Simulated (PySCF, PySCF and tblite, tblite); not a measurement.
# C4H10BOSi2−: a path driven as pyramidal inversion, and NMR exchange, part 2 of 2

PySCF and tblite. Atoms count from 0. Earlier steps stand in the parts before.

### Step 7. Shieldings, saddle of leg 1: BP86/pcSseg-1

What the job is given:

```
{"job": {"kind": "nmr", "xc": "BP86", "basis": "pcSseg-1", "pop": false}, "charge": -1, "multiplicity": 1}
C     -1.927585     1.742341    -0.978682
B     -1.937346     0.242288    -0.370330
C     -3.377601    -0.492224    -0.274062
C     -0.732017    -0.411835     0.064879
C      0.342689    -0.957940     0.437938
Si     1.758471    -1.811536     0.983979
O      3.323549    -1.160421     0.939834
Si     4.158526     0.118202     0.535054
H     -2.322822     1.769488    -1.998396
H     -2.548751     2.423401    -0.389551
H     -0.925071     2.169553    -1.011540
H     -3.851198    -0.586016    -1.255584
H     -3.304347    -1.496653     0.144541
H     -4.077174     0.067926     0.353080
H      2.052038    -3.110220     1.553334
H      5.547833    -0.233598     0.879299
H      3.752688     1.313392     1.288254
H      4.068119     0.413852    -0.902047
```

Standard output:

```text
coarse grid: 15968 points
cycle   1  E = -837.0398033599  dE =  7.817e-01  |g| = 1.255e+00  |ddm| = 4.078e+00
cycle   2  E = -832.9941657485  dE =  4.046e+00  |g| = 3.332e+00  |ddm| = 1.367e+01
cycle   3  E = -837.1762676183  dE = -4.182e+00  |g| = 9.728e-01  |ddm| = 1.346e+01
cycle   4  E = -837.3774354435  dE = -2.012e-01  |g| = 5.195e-01  |ddm| = 1.722e+00
cycle   5  E = -837.4474031842  dE = -6.997e-02  |g| = 2.678e-01  |ddm| = 8.914e-01
cycle   6  E = -837.4664526140  dE = -1.905e-02  |g| = 1.157e-01  |ddm| = 4.705e-01
cycle   7  E = -837.4709862003  dE = -4.534e-03  |g| = 4.547e-02  |ddm| = 1.619e-01
cycle   8  E = -837.4714137948  dE = -4.276e-04  |g| = 1.826e-02  |ddm| = 5.683e-02
cycle   9  E = -837.4715171537  dE = -1.034e-04  |g| = 3.925e-03  |ddm| = 2.758e-02
cycle  10  E = -837.4715211170  dE = -3.963e-06  |g| = 1.176e-03  |ddm| = 4.933e-03
final grid: 144824 points
cycle  11  E = -837.5464839879  dE = -3.020e-05  |g| = 8.497e-03  |ddm| = 3.888e-02
cycle  12  E = -837.5463015955  dE =  1.824e-04  |g| = 2.447e-02  |ddm| = 3.973e-02
cycle  13  E = -837.5464876506  dE = -1.861e-04  |g| = 5.959e-03  |ddm| = 3.955e-02
cycle  14  E = -837.5465017186  dE = -1.407e-05  |g| = 1.170e-03  |ddm| = 8.671e-03
cycle  15  E = -837.5465019858  dE = -2.671e-07  |g| = 4.032e-04  |ddm| = 1.265e-03
cycle  16  E = -837.5465020242  dE = -3.845e-08  |g| = 1.426e-04  |ddm| = 4.768e-04
cycle  17  E = -837.5465020304  dE = -6.234e-09  |g| = 2.983e-05  |ddm| = 2.049e-04
cycle  18  E = -837.5465020307  dE = -2.647e-10  |g| = 5.243e-06  |ddm| = 4.149e-05
converged SCF energy = -837.5465020307

GIAO shielding tensors (ppm)
atom      isotropic    diamagn.    paramagn.     s11        s22        s33       span
  0 C      173.643     250.472     -76.829    165.321    173.977    181.630     16.309
  1 B       74.133     193.203    -119.070     45.492     52.578    124.329     78.837
  2 C      174.508     248.543     -74.035    165.310    174.378    183.836     18.526
  3 C      -59.518     260.741    -320.259    -96.457    -68.973    -13.126     83.331
  4 C       29.761     259.039    -229.278    -28.480     25.385     92.378    120.858
  5 Si     290.759     885.146    -594.387    -27.281    355.581    543.977    571.258
  6 O      321.482     400.348     -78.866    231.170    303.697    429.580    198.411
  7 Si     383.162     880.816    -497.654    308.747    347.694    493.044    184.297
  8 H       31.406      31.219       0.187     28.299     29.295     36.623      8.324
  9 H       31.405      31.217       0.188     28.299     29.295     36.623      8.324
 10 H       30.801      34.135      -3.334     27.215     28.939     36.249      9.035
 11 H       31.453      29.974       1.478     28.278     29.330     36.750      8.472
 12 H       31.117      31.243      -0.126     27.337     29.465     36.549      9.212
 13 H       31.453      29.973       1.479     28.278     29.330     36.750      8.472
 14 H       23.393      30.752      -7.360     18.761     21.682     29.734     10.973
 15 H       26.551      28.042      -1.490     23.150     24.937     31.566      8.415
 16 H       26.679      30.754      -4.075     23.884     25.149     31.005      7.121
 17 H       26.683      30.741      -4.057     23.898     25.144     31.008      7.110
```

Wall time 46 s (1 thread of Arm Neoverse V2, shared host); peak memory 0.78 GiB.

This run: HOMO 0.65 eV, LUMO 2.61 eV.

Orbitals, density, ELF and potential are computed afterwards from the orbital file.

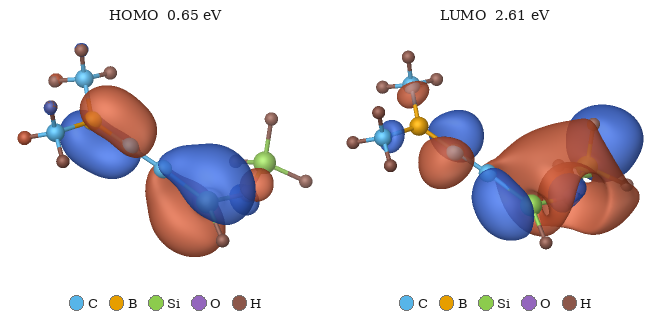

BP86/pcSseg-1 orbitals near the gap, drawn at the value that encloses 70 % of each; the two colours are the two signs.

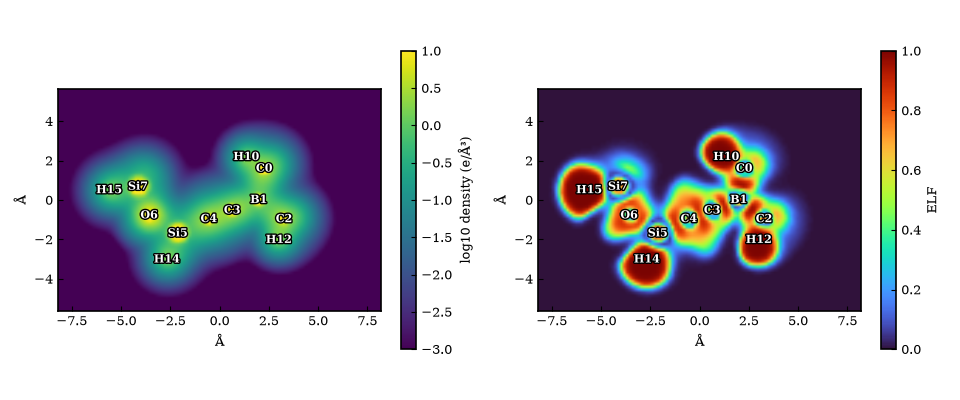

Density (left) and ELF (right) in a plane through or near 12 of the atoms.

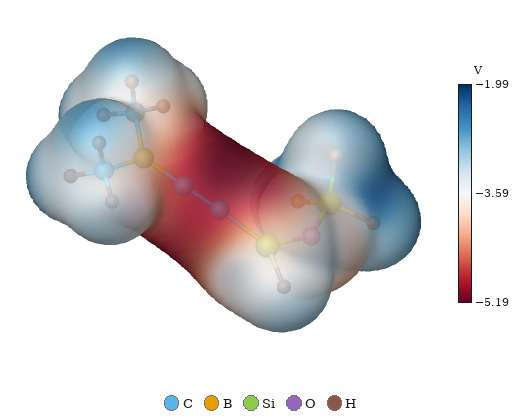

The potential that a unit positive charge feels on the 0.002 e/bohr³ surface, from -5.19 V near C4 to -1.99 V near H15.

### Step 8. Barriers, rates and exchange

What the job is given:

```
{"job": {"smiles": "CB(C)C#C[SiH-]O[SiH3]", "charge": -1, "mult": 1, "motion": "inversion", "what": "anion", "atoms": [5], "drives": [{"terms": [["t", [14, 4, 6, 5], 0.3333333333333333], ["t", [4, 6, 14, 5], 0.3333333333333333], ["t", [6, 14, 4, 5], 0.3333333333333333]], "neg": true, "n": 8}], "study": "path", "level": {"kind": "nmr", "xc": "BP86", "basis": "pcSseg-1"}, "fields": [60, 100, 200], "first": 0, "seed": 108, "kind": "path"}, "charge": -1, "multiplicity": 1}
C     -2.022919     1.848927    -0.473189
B     -1.943724     0.276270    -0.135795
C     -3.288885    -0.580512    -0.364210
C     -0.712549    -0.346573     0.347463
C      0.371587    -0.898550     0.596198
Si     1.668515    -1.577401     1.659152
O      3.131637    -0.678605     1.521891
Si     4.158584    -0.046919     0.511055
H     -2.264921     2.019158    -1.525311
H     -2.805816     2.343235     0.107162
H     -1.088495     2.370369    -0.268231
H     -3.658868    -0.482014    -1.387543
H     -3.149865    -1.643630    -0.169203
H     -4.093065    -0.234044     0.289345
H      2.125634    -2.851636     1.043093
H      5.233189     0.519134     1.349486
H      3.565872     1.011913    -0.316485
H      4.765329    -1.042806    -0.395525
```

Standard output:

```text
stationary points (kcal/mol above the start)
  n  kind          group   xTB      DFT    lowest mode
  0  minimum      C1       0.00     0.00      22.0
  1  saddle       Cs       9.37    17.10    -438.7
  2  minimum      C1       0.00     0.00      21.7

GFN2-xTB energies: T/K, barrier G, reaction G (kcal/mol), k forward, k back (1/s)
 150.00     9.65    -0.03     0.0269     0.0244
 200.00     9.74    -0.04       95.6       87.3
 250.00     9.82    -0.04   1.35e+04   1.24e+04
 298.15     9.91    -0.05   3.41e+05   3.14e+05
 350.00    10.00    -0.06   4.14e+06   3.83e+06
 400.00    10.10    -0.06   2.53e+07   2.34e+07
 500.00    10.31    -0.07   3.23e+08   3.01e+08

BP86/pcSseg-1 + D3(BJ) energies: T/K, barrier G, reaction G (kcal/mol), k forward, k back (1/s)
 150.00    17.38    -0.03   1.47e-13   1.33e-13
 200.00    17.47    -0.04   3.42e-07   3.12e-07
 250.00    17.55    -0.04    0.00237    0.00217
 298.15    17.64    -0.05      0.736      0.676
 350.00    17.73    -0.06       61.8         57
 400.00    17.83    -0.06   1.51e+03    1.4e+03
 500.00    18.04    -0.07   1.35e+05   1.26e+05
```

Barriers by level (kcal/mol; entropies in cal/(mol K)). Zero-point and thermal terms come from xTB in every row. ΔG‡ leaves symmetry out; the rate counts one path; effective ΔG‡, where given, is the barrier that would give that rate by Eyring's equation alone:

```
                 level    ΔE‡  with zero-point    ΔH‡   ΔS‡  ΔG‡ (298 K)  ΔE of reaction  k at 298 K (1/s)  effective ΔG‡
              GFN2-xTB   9.37             9.44   9.10  -2.7         9.91            0.00           3.4e+05           9.91
BP86/pcSseg-1 + D3(BJ)  17.10            17.17  16.83  -2.7        17.64            0.00              0.74          17.64
```

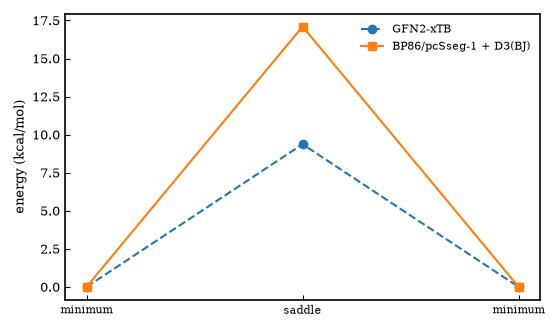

The xTB stationary points, at both levels.

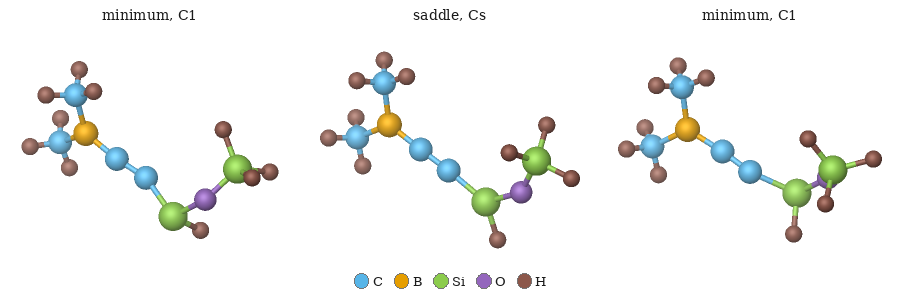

The stationary points in order.

### Step 9. Shieldings, start: PBE0/def2-SVP

What the job is given:

```
{"job": {"kind": "nmr", "xc": "PBE0", "basis": "def2-SVP", "pop": false}, "charge": -1, "multiplicity": 1}
C     -2.022919     1.848927    -0.473189
B     -1.943724     0.276270    -0.135795
C     -3.288885    -0.580512    -0.364210
C     -0.712549    -0.346573     0.347463
C      0.371587    -0.898550     0.596198
Si     1.668515    -1.577401     1.659152
O      3.131637    -0.678605     1.521891
Si     4.158584    -0.046919     0.511055
H     -2.264921     2.019158    -1.525311
H     -2.805816     2.343235     0.107162
H     -1.088495     2.370369    -0.268231
H     -3.658868    -0.482014    -1.387543
H     -3.149865    -1.643630    -0.169203
H     -4.093065    -0.234044     0.289345
H      2.125634    -2.851636     1.043093
H      5.233189     0.519134     1.349486
H      3.565872     1.011913    -0.316485
H      4.765329    -1.042806    -0.395525
```

Standard output:

```text
coarse grid: 15968 points
cycle   1  E = -836.3100414683  dE =  5.922e-01  |g| = 8.904e-01  |ddm| = 4.389e+00
cycle   2  E = -836.0462040788  dE =  2.638e-01  |g| = 1.414e+00  |ddm| = 2.675e+00
cycle   3  E = -836.4965834769  dE = -4.504e-01  |g| = 1.707e-01  |ddm| = 1.710e+00
cycle   4  E = -836.5019150454  dE = -5.332e-03  |g| = 8.451e-02  |ddm| = 2.773e-01
cycle   5  E = -836.5036143346  dE = -1.699e-03  |g| = 3.816e-02  |ddm| = 1.227e-01
cycle   6  E = -836.5039752447  dE = -3.609e-04  |g| = 8.180e-03  |ddm| = 4.145e-02
cycle   7  E = -836.5039996885  dE = -2.444e-05  |g| = 3.284e-03  |ddm| = 1.870e-02
cycle   8  E = -836.5040036689  dE = -3.980e-06  |g| = 6.485e-04  |ddm| = 5.497e-03
final grid: 144824 points
cycle   9  E = -836.6190069554  dE = -2.009e-05  |g| = 9.010e-03  |ddm| = 2.727e-02
cycle  10  E = -836.6189794545  dE =  2.750e-05  |g| = 1.359e-02  |ddm| = 2.212e-02
cycle  11  E = -836.6190240081  dE = -4.455e-05  |g| = 2.711e-03  |ddm| = 1.689e-02
cycle  12  E = -836.6190264312  dE = -2.423e-06  |g| = 5.699e-04  |ddm| = 3.997e-03
cycle  13  E = -836.6190265098  dE = -7.859e-08  |g| = 1.366e-04  |ddm| = 6.446e-04
cycle  14  E = -836.6190265145  dE = -4.677e-09  |g| = 4.840e-05  |ddm| = 2.221e-04
cycle  15  E = -836.6190265152  dE = -6.883e-10  |g| = 1.455e-05  |ddm| = 8.369e-05
converged SCF energy = -836.6190265152

GIAO shielding tensors (ppm)
atom      isotropic    diamagn.    paramagn.     s11        s22        s33       span
  0 C      185.749     245.104     -59.356    172.419    189.845    194.982     22.563
  1 B       70.122     203.703    -133.581     34.086     44.284    131.995     97.909
  2 C      186.145     243.087     -56.941    172.519    189.502    196.416     23.897
  3 C       29.400     254.786    -225.386    -37.570     -6.351    132.121    169.692
  4 C       26.464     269.189    -242.724    -71.888      5.984    145.297    217.186
  5 Si     416.172     882.193    -466.021    270.493    453.111    524.911    254.418
  6 O      337.846     396.779     -58.932    253.433    322.538    437.568    184.136
  7 Si     467.989     880.867    -412.878    423.769    433.753    546.446    122.677
  8 H       31.629      31.537       0.091     28.327     29.837     36.722      8.395
  9 H       31.638      30.627       1.011     28.192     29.911     36.811      8.619
 10 H       30.874      33.428      -2.553     26.961     29.627     36.035      9.074
 11 H       31.646      30.124       1.522     28.293     29.955     36.690      8.397
 12 H       31.133      30.922       0.211     27.102     29.932     36.364      9.263
 13 H       31.682      29.319       2.364     28.378     29.734     36.935      8.557
 14 H       25.434      31.210      -5.776     21.415     25.251     29.637      8.223
 15 H       26.959      28.855      -1.896     23.648     24.850     32.378      8.731
 16 H       26.863      32.541      -5.678     23.333     25.958     31.298      7.965
 17 H       27.101      30.160      -3.059     24.408     25.198     31.698      7.290
```

Run time: 20 s. Hardware: 1 thread of Arm Neoverse V2, shared host; peak memory 0.79 GiB.

Key values: HOMO -0.46 eV, LUMO 2.78 eV.

### Step 10. Single-point energy, saddle of leg 1: PBE0/def2-SVP

What the job is given:

```
{"job": {"kind": "sp", "xc": "PBE0", "basis": "def2-SVP", "pop": false}, "charge": -1, "multiplicity": 1}
C     -1.927585     1.742341    -0.978682
B     -1.937346     0.242288    -0.370330
C     -3.377601    -0.492224    -0.274062
C     -0.732017    -0.411835     0.064879
C      0.342689    -0.957940     0.437938
Si     1.758471    -1.811536     0.983979
O      3.323549    -1.160421     0.939834
Si     4.158526     0.118202     0.535054
H     -2.322822     1.769488    -1.998396
H     -2.548751     2.423401    -0.389551
H     -0.925071     2.169553    -1.011540
H     -3.851198    -0.586016    -1.255584
H     -3.304347    -1.496653     0.144541
H     -4.077174     0.067926     0.353080
H      2.052038    -3.110220     1.553334
H      5.547833    -0.233598     0.879299
H      3.752688     1.313392     1.288254
H      4.068119     0.413852    -0.902047
```

Standard output:

```text
coarse grid: 15968 points
cycle   1  E = -836.2118474264  dE =  7.425e-01  |g| = 9.610e-01  |ddm| = 4.530e+00
cycle   2  E = -835.6699078142  dE =  5.419e-01  |g| = 1.629e+00  |ddm| = 3.292e+00
cycle   3  E = -836.4463937008  dE = -7.765e-01  |g| = 3.151e-01  |ddm| = 2.441e+00
cycle   4  E = -836.4694754776  dE = -2.308e-02  |g| = 1.588e-01  |ddm| = 5.014e-01
cycle   5  E = -836.4769011378  dE = -7.426e-03  |g| = 4.297e-02  |ddm| = 1.867e-01
cycle   6  E = -836.4773044922  dE = -4.034e-04  |g| = 1.028e-02  |ddm| = 4.969e-02
cycle   7  E = -836.4773452548  dE = -4.076e-05  |g| = 3.597e-03  |ddm| = 2.032e-02
cycle   8  E = -836.4773485189  dE = -3.264e-06  |g| = 1.785e-03  |ddm| = 5.993e-03
final grid: 144824 points
cycle   9  E = -836.5923729131  dE = -1.975e-05  |g| = 8.577e-03  |ddm| = 2.984e-02
cycle  10  E = -836.5923445470  dE =  2.837e-05  |g| = 1.322e-02  |ddm| = 2.077e-02
cycle  11  E = -836.5923880313  dE = -4.348e-05  |g| = 2.913e-03  |ddm| = 1.617e-02
cycle  12  E = -836.5923910186  dE = -2.987e-06  |g| = 4.008e-04  |ddm| = 3.881e-03
cycle  13  E = -836.5923910582  dE = -3.961e-08  |g| = 1.115e-04  |ddm| = 5.233e-04
cycle  14  E = -836.5923910609  dE = -2.657e-09  |g| = 3.842e-05  |ddm| = 1.504e-04
cycle  15  E = -836.5923910613  dE = -4.288e-10  |g| = 1.737e-05  |ddm| = 6.576e-05
converged SCF energy = -836.5923910613
```

It took 10 s on 1 thread of Arm Neoverse V2, shared host; peak memory 0.67 GiB.

This run: HOMO 0.24 eV, LUMO 3.86 eV.

### Step 11. Second level: PBE0/def2-SVP + D3(BJ)

What the job is given:

```
{"job": {"smiles": "CB(C)C#C[SiH-]O[SiH3]", "charge": -1, "mult": 1, "motion": "inversion", "what": "anion", "atoms": [5], "drives": [{"terms": [["t", [14, 4, 6, 5], 0.3333333333333333], ["t", [4, 6, 14, 5], 0.3333333333333333], ["t", [6, 14, 4, 5], 0.3333333333333333]], "neg": true, "n": 8}], "study": "path", "level": {"kind": "nmr", "xc": "PBE0", "basis": "def2-SVP", "wide": true}, "fields": [60, 100, 200], "first": 0, "seed": 108, "kind": "pathvar"}, "charge": -1, "multiplicity": 1}
C     -2.022919     1.848927    -0.473189
B     -1.943724     0.276270    -0.135795
C     -3.288885    -0.580512    -0.364210
C     -0.712549    -0.346573     0.347463
C      0.371587    -0.898550     0.596198
Si     1.668515    -1.577401     1.659152
O      3.131637    -0.678605     1.521891
Si     4.158584    -0.046919     0.511055
H     -2.264921     2.019158    -1.525311
H     -2.805816     2.343235     0.107162
H     -1.088495     2.370369    -0.268231
H     -3.658868    -0.482014    -1.387543
H     -3.149865    -1.643630    -0.169203
H     -4.093065    -0.234044     0.289345
H      2.125634    -2.851636     1.043093
H      5.233189     0.519134     1.349486
H      3.565872     1.011913    -0.316485
H      4.765329    -1.042806    -0.395525
```

Standard output:

```text
stationary points (kcal/mol above the start)
  n  kind          group   xTB      DFT    lowest mode
  0  minimum      C1       0.00     0.00      22.0
  1  saddle       Cs       9.37    16.85    -438.7
  2  minimum      C1       0.00     0.00      21.7

GFN2-xTB energies: T/K, barrier G, reaction G (kcal/mol), k forward, k back (1/s)
 150.00     9.65    -0.03     0.0269     0.0244
 200.00     9.74    -0.04       95.6       87.3
 250.00     9.82    -0.04   1.35e+04   1.24e+04
 298.15     9.91    -0.05   3.41e+05   3.14e+05
 350.00    10.00    -0.06   4.14e+06   3.83e+06
 400.00    10.10    -0.06   2.53e+07   2.34e+07
 500.00    10.31    -0.07   3.23e+08   3.01e+08

BP86/pcSseg-1 + D3(BJ) energies: T/K, barrier G, reaction G (kcal/mol), k forward, k back (1/s)
 150.00    17.38    -0.03   1.47e-13   1.33e-13
 200.00    17.47    -0.04   3.42e-07   3.12e-07
 250.00    17.55    -0.04    0.00237    0.00217
 298.15    17.64    -0.05      0.736      0.676
 350.00    17.73    -0.06       61.8         57
 400.00    17.83    -0.06   1.51e+03    1.4e+03
 500.00    18.04    -0.07   1.35e+05   1.26e+05

PBE0/def2-SVP + D3(BJ) energies: T/K, barrier G, reaction G (kcal/mol), k forward, k back (1/s)
 150.00    17.13    -0.03   3.44e-13   3.11e-13
 200.00    17.21    -0.04   6.47e-07   5.89e-07
 250.00    17.30    -0.04    0.00394    0.00361
 298.15    17.38    -0.05       1.13       1.04
 350.00    17.48    -0.06       88.9         82
 400.00    17.58    -0.06   2.08e+03   1.92e+03
 500.00    17.79    -0.07   1.74e+05   1.62e+05
```

Barriers by level (kcal/mol; entropies in cal/(mol K)). Zero-point and thermal terms come from xTB in every row. ΔG‡ leaves symmetry out; the rate counts one path; effective ΔG‡, where given, is the barrier that would give that rate by Eyring's equation alone:

```
                 level    ΔE‡  with zero-point    ΔH‡   ΔS‡  ΔG‡ (298 K)  ΔE of reaction  k at 298 K (1/s)  effective ΔG‡
              GFN2-xTB   9.37             9.44   9.10  -2.7         9.91            0.00           3.4e+05           9.91
BP86/pcSseg-1 + D3(BJ)  17.10            17.17  16.83  -2.7        17.64            0.00              0.74          17.64
PBE0/def2-SVP + D3(BJ)  16.85            16.91  16.58  -2.7        17.38            0.00               1.1          17.38
```

### Step 12. What came out

The summary covers parts 1 to 2.

```
                               quantity                               value
       barrier (BP86/pcSseg-1 + D3(BJ))  ΔE‡ 17.1, ΔG‡(298 K) 17.6 kcal/mol
                     barrier (GFN2-xTB)                    ΔE‡ 9.4 kcal/mol
                          rate at 298 K                            0.74 s⁻¹
                        end of the path   the start, renumbered or mirrored
stages that failed or stayed incomplete                                   1
```

DFT puts the top 17.1 kcal/mol above the start (xTB: 9.4); the rate from the DFT barrier is 0.74 s⁻¹ at 298 K. An error of 1.4 kcal/mol changes that rate tenfold. No two sites that the motion interchanges differ enough in shielding to show exchange. PBE0/def2-SVP + D3(BJ) moves the barrier from 17.1 to 16.9 kcal/mol.
